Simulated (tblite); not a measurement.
# C4H13NSSi: frequency calculation

- system: C4H13NSSi, SMILES CN[SiH2]SC(C)C
- method: GFN2-xTB harmonic vibrations, gas phase (tblite 0.8.0)

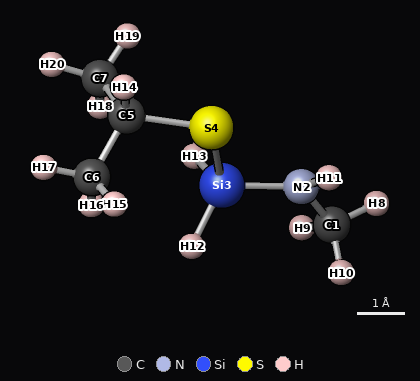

Figure 1. The input geometry (ball-and-stick view, seen at a tilt; atoms are numbered from 1 in the order of the input).

Input file
```
{"job": {"kind": "ir", "xc": "GFN2-xTB", "basis": "xTB"}, "charge": 0, "multiplicity": 1}
C      3.761205    -0.004660    -0.323600
N      2.493923    -0.108871     0.350245
Si     1.003915    -0.008193    -0.472217
S     -0.392217    -0.442073     1.090969
C     -2.048597    -0.153468     0.347437
C     -2.307667    -1.082333    -0.825985
C     -2.249368     1.306817    -0.018893
H      4.520772     0.383560     0.356938
H      3.655316     0.684092    -1.158463
H      4.107272    -0.966895    -0.716914
H      2.545156    -0.651193     1.199111
H      0.809288    -0.959998    -1.574129
H      0.856809     1.357170    -0.976239
H     -2.718353    -0.415769     1.171513
H     -2.077979    -2.109985    -0.555453
H     -1.696713    -0.799296    -1.679917
H     -3.355941    -1.024865    -1.115269
H     -1.626694     1.579087    -0.867962
H     -1.993769     1.948371     0.820847
H     -3.291503     1.479183    -0.284145
```

The first line tells a small driver script what to run in tblite; the rest is the geometry in Å.

Command:
```bash
OMP_NUM_THREADS=1 python <driver script> task.json out
```

Log
```
mode    cm-1     km/mol
  1     -26.6      0.19
  2      58.0      1.05
  3      94.6      2.39
  4     105.0      0.77
  5     140.2      3.79
  6     167.9      1.85
  7     217.0      0.03
  8     236.0      0.18
  9     289.0      6.40
 10     293.2      2.67
 11     330.8      1.30
 12     434.2      6.14
 13     452.9    118.54
 14     511.8     63.00
 15     538.3     44.64
 16     607.1      8.77
 17     641.0      1.85
 18     751.0    432.95
 19     816.4    141.95
 20     844.5    113.27
 21     930.5      0.85
 22     944.8      1.02
 23     977.6      0.00
 24    1070.1     41.71
 25    1077.3     18.88
 26    1109.9      1.71
 27    1145.2      4.88
 28    1166.2     28.84
 29    1171.3     62.84
 30    1253.6     28.21
 31    1302.2      3.11
 32    1363.2    110.35
 33    1400.2      9.56
 34    1412.4      4.22
 35    1425.3      3.83
 36    1486.3      2.70
 37    1490.7      0.04
 38    1493.7      2.91
 39    1494.3      7.79
 40    1500.7      3.99
 41    1503.9      3.05
 42    2179.9    339.54
 43    2253.7    170.01
 44    2911.1     73.01
 45    2946.8     11.02
 46    2980.4     54.38
 47    3012.1      2.61
 48    3016.7     74.17
 49    3033.0     28.04
 50    3034.6      1.40
 51    3039.6     50.69
 52    3043.0     15.87
 53    3043.6     17.97
 54    3452.0     13.72
```

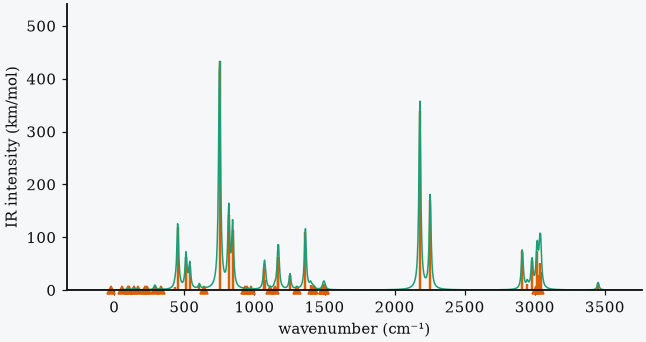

Figure 2. Harmonic infrared spectrum, unscaled: sticks (degenerate modes added up, dark ones marked on the axis) with a Lorentzian envelope of 16 cm⁻¹ full width, scaled to the tallest stick; imaginary modes are drawn at negative wavenumbers. 54 modes from 27i to 3452 cm⁻¹, 1 imaginary beyond 8i (27i cm⁻¹): not a clean minimum; so soft a mode can be a shallow saddle, an incomplete relaxation or noise of the force constants. The strongest line is at 751 cm⁻¹ (433 km/mol).

Key numbers

- outcome: converged
- total energy: −629.6670 eV
- zero-point energy: 103.2080 kcal/mol
- hardware: 1 CPU thread, shared host
- wall time: 0.85 s
- peak memory: 0.17 GiB

Hardware used: one thread of Arm Neoverse V1. The machine was shared with other jobs.
